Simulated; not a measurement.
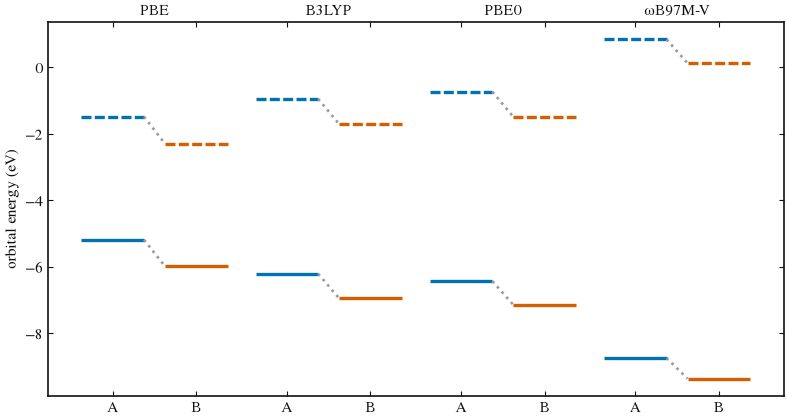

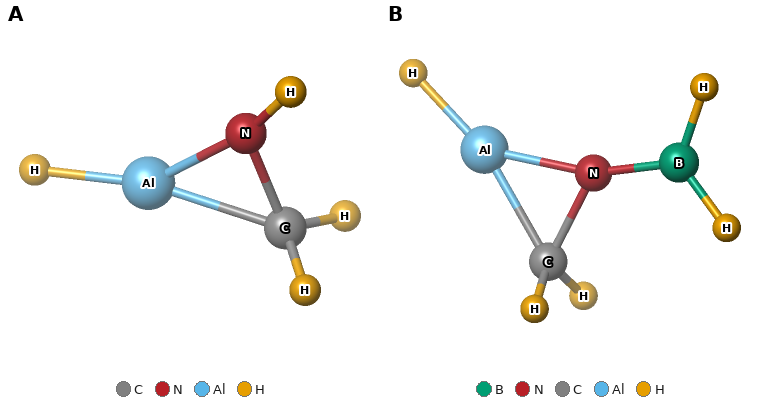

One change: A, CH₄AlN (SMILES [CH2]1[NH][AlH]1), becomes B, CH₅AlBN (SMILES B[N]1[CH2][AlH]1). H on N is replaced by BH₂. HOMO (solid) and LUMO (dashed) computed in def2-TZVPP at PBE0-D4/def2-TZVP geometries, both minima by their frequencies, gas phase. Empty levels above zero depend strongly on the basis.

What does the change do to HOMO and LUMO?

Answer. PBE: the HOMO falls by 0.79 eV, the LUMO falls by 0.81 eV, and the separation goes from 3.70 to 3.69 eV. B3LYP: the HOMO falls by 0.74 eV, the LUMO falls by 0.76 eV, and the separation goes from 5.26 to 5.24 eV. PBE0: the HOMO falls by 0.71 eV, the LUMO falls by 0.75 eV, and the separation goes from 5.70 to 5.66 eV. ωB97M-V: the HOMO falls by 0.62 eV, the LUMO falls by 0.71 eV, and the separation goes from 9.58 to 9.49 eV.

Do the functionals agree on the effect?

Answer. They agree on the direction for both levels; the HOMO shift lies between −0.79 and −0.62 eV and the LUMO shift between −0.81 and −0.71 eV, while the separations themselves differ by up to 5.9 eV between functionals.
